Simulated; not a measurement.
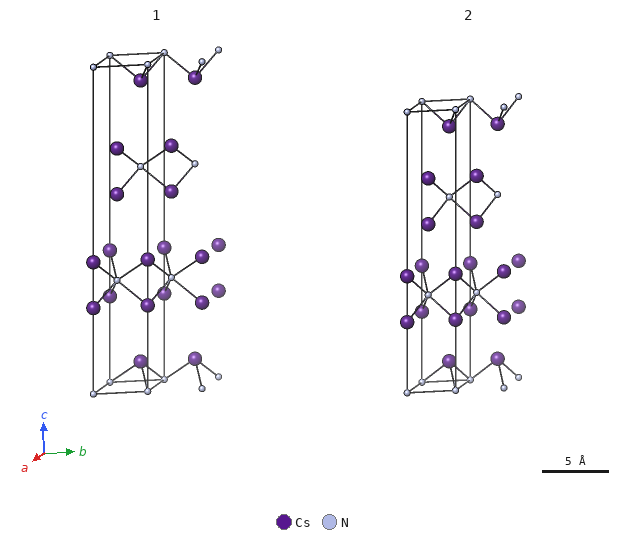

Two geometries of a crystal of Cs₂N (built on the 3R molybdenite_160 type) (coarse preliminary run), drawn at one scale. One is the start of a relaxation, the other its converged end. A ball-and-stick model of the conventional cell (3 times the calculation's cell), repeated 1 × 2 × 1 with one cell outlined, seen slightly off an axis. Lengths and directions refer to the drawn axes.

Level of theory: DFT PBE, scalar-relativistic, plane waves, PAW. Settings: plane-wave cutoff 420 eV; k-point mesh 6 × 6 × 6; occupations gaussian; smearing width 0.1 eV; collinear spin; cell and atoms relaxed; force threshold 0.04 eV/Å; at most 70 steps.

Which one is relaxed?

Answer. Structure 1 is the relaxed one. Case: 3R molybdenite type (R3m, No. 160). The largest moves relative to the cell, 0.30 Å, are those of Cs atoms. N stays in place. Cell: a = b 3.793 → 4.262 Å (+12.4 %), c 22.028 → 25.642 Å (+16.4 %). Volume +47.0 %. Some distances before and after: Cs–N 2.835 → 3.047 Å, Cs–Cs 3.602 → 3.593 Å. Bond angles that change, for instance: Cs–N–Cs 78.9° → 72.3°, N–Cs–N 84.0° → 88.8°, Cs–N–Cs 84.0° → 88.8°. The space group stays R3m (No. 160). Over 6 accepted moves (8 points after the start) the energy falls by 0.358 eV per cell of the calculation. The largest force component goes from 0.091 to 0.0011 eV/Å. Pressure: 4.19 GPa at the start and 0.01 GPa at the end. At 2 points the geometry stayed and the basis and grid were re-selected for the new cell (energy shift of 55.2 meV per cell of the calculation at most each time). Cost: 2.4 min on 1 thread of Arm Neoverse V1, with other jobs on the host, peak memory 0.44 GiB.

Limits of the set-up: layers or molecules are held without a dispersion correction, so their spacing is unreliable.
